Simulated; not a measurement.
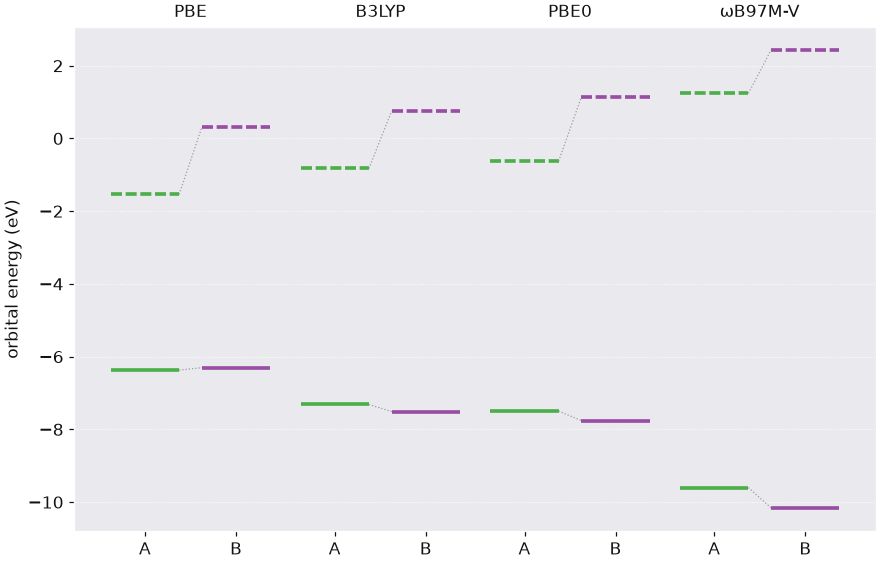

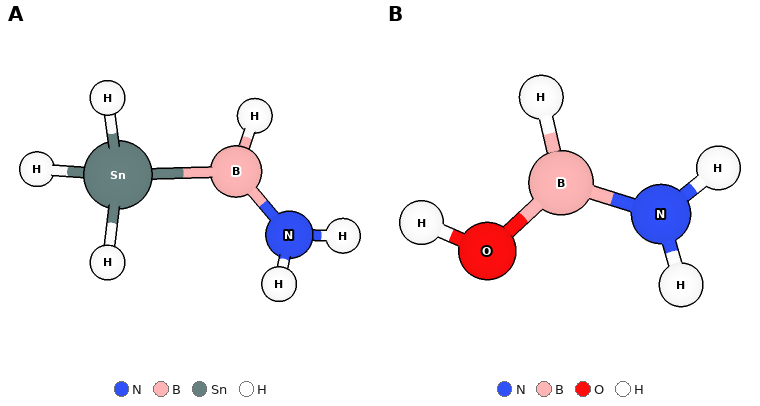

One change: A, BSnNH₆ (SMILES N[BH][SnH3]), becomes B, BNH₄O (SMILES NBO). SnH₃ on B is replaced by OH. HOMO (solid) and LUMO (dashed) computed in def2-TZVPP at PBE0-D4/def2-TZVP geometries, both minima by their frequencies, gas phase. Empty levels above zero depend strongly on the basis.

Q: What does the change do to HOMO and LUMO?

A: PBE: the HOMO rises by 0.07 eV, the LUMO rises by 1.85 eV, and the separation goes from 4.83 to 6.62 eV. B3LYP: the HOMO falls by 0.19 eV, the LUMO rises by 1.58 eV, and the separation goes from 6.49 to 8.27 eV. PBE0: the HOMO falls by 0.27 eV, the LUMO rises by 1.77 eV, and the separation goes from 6.87 to 8.91 eV. ωB97M-V: the HOMO falls by 0.56 eV, the LUMO rises by 1.20 eV, and the separation goes from 10.84 to 12.60 eV.

Q: Do the functionals agree on the effect?

A: Not on every direction; the HOMO shift lies between −0.56 and 0.07 eV and the LUMO shift between 1.20 and 1.85 eV, while the separations themselves differ by up to 6.0 eV between functionals.

Note: core potentials past krypton; spin-orbit coupling is left out, and with Sn it can shift these values.
